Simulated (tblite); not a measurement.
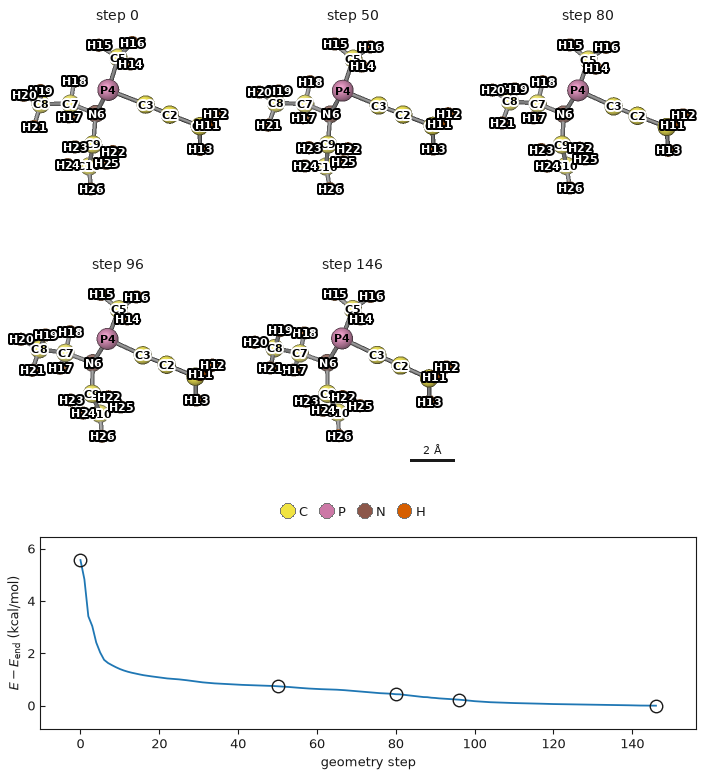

Frames of a relaxation of C8H16NP, marked on the history of the run. Style: ball-and-stick. Shown at a tilt.

The calculation used tblite 0.8.0, GFN2-xTB geometry optimisation, gas phase. 

**Describe the path.**

The energy falls by 5.57 kcal/mol in 146 geometry steps. The largest move after the best rigid fit is that of H24, 1.09 Å. By element the largest moves are H 1.09 Å, C 0.66 Å, N 0.17 Å, P 0.13 Å. Among the contacts that change: C3–P4 1.839 → 1.773 Å, P4–N6 1.720 → 1.744 Å, N6–C7 1.476 → 1.453 Å, C1–C2 1.466 → 1.446 Å. Among the angles between lasting bonds that change: C2–C3–P4 178.5° → 169.6°, H17–C7–H18 103.2° → 107.5°, C5–P4–N6 101.1° → 97.2°. Among other motions, groups turn about N6–C9 by about 30°. Cost: 1.5 s on 1 thread of Intel(R) Xeon(R) Platinum 8488C, on a shared host. From step 0 to 50: H16 moves most (0.26 Å), energy −4.82 kcal/mol. From step 50 to 80: H24 moves most (0.39 Å), energy −0.30 kcal/mol. From step 80 to 96: H24 moves most (0.34 Å), energy −0.21 kcal/mol. From step 96 to 146: H21 moves most (0.29 Å), energy −0.23 kcal/mol.

```csv
step,"E − E(0), kcal/mol"
0,0.00
1,-0.74
2,-2.15
3,-2.53
4,-3.15
5,-3.53
6,-3.81
7,-3.94
8,-4.02
9,-4.10
10,-4.16
17,-4.42
24,-4.55
31,-4.67
39,-4.76
46,-4.79
53,-4.85
60,-4.93
67,-4.97
74,-5.06
82,-5.15
89,-5.26
96,-5.34
103,-5.42
110,-5.47
117,-5.49
125,-5.51
132,-5.54
139,-5.55
146,-5.57
```
